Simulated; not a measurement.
# CHClFNO2Zr: the cost of one run

Method: the settings change from run to run; program: unnamed code, Gaussian basis.

1 further run of the same task is left out (it didn't finish).

## Step 1: The molecule

The structure was relaxed beforehand with PBE0-D4 in a triple-zeta def2 set. Zr takes a core potential in def2 sets; no spin-orbit term is included.

SMILES `O=C=[N][Zr]([OH])([F])[Cl]`, 8 atoms, charge 0, spin multiplicity 1.

Atoms are counted from 1 here; the program's logs count them from 0.

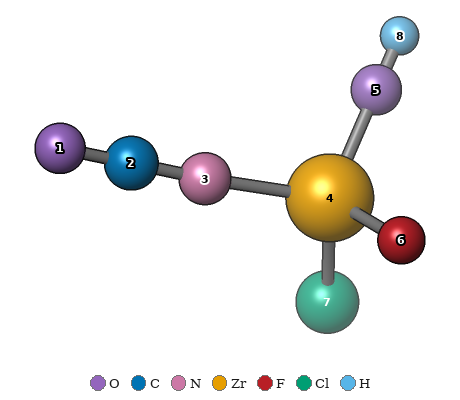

The geometry (colours as in the key); atoms are numbered from 1 in the order of the file.

As a file:

```xyz
8
CHClFNO2Zr
O    -1.98588   -2.65427    1.31630
C    -1.28631   -1.77953    1.00395
N    -0.56110   -0.87450    0.68449
Zr    0.61611    0.65077    0.04173
O     0.09040    1.16657   -1.69825
F     0.41538    2.12605    1.21459
Cl    2.86035   -0.04750    0.02499
H    -0.14896    1.41241   -2.58780
```

## Step 2: PBE0-DH/def2-mTZVPP

This run has unrestricted orbitals, high accuracy, the search for lower states set to light.

in.yaml

```yaml
crystal:
  periodic: [false, false, false]
  atoms:
    - {symbol: O, position_ang: [-1.985882, -2.654269, 1.316304]}
    - {symbol: C, position_ang: [-1.286305, -1.779529, 1.003947]}
    - {symbol: N, position_ang: [-0.561100, -0.874498, 0.684490]}
    - {symbol: Zr, position_ang: [0.616105, 0.650765, 0.041728]}
    - {symbol: O, position_ang: [0.090396, 1.166574, -1.698247]}
    - {symbol: F, position_ang: [0.415383, 2.126047, 1.214593]}
    - {symbol: Cl, position_ang: [2.860347, -0.047501, 0.024985]}
    - {symbol: H, position_ang: [-0.148955, 1.412412, -2.587800]}
basis:
  gaussian: {orbitals: def2-mTZVPP}
magnetization: {spin_polarized: true, initial_magnetization: 0}
hamiltonian: {xc: {name: PBE0-DH}}
accuracy: high
scf: {lower_state_search: light}
```

Launch:

```sh
> dft run in.yaml --threads 2 --pin off --events-out ev --progress --plain --max-ram 32768MiB --backend cpu
```

What time and memory should one allow on 2 threads of AMD EPYC 7R13, shared host?

About 28 s, with a peak of 1.4 GiB.
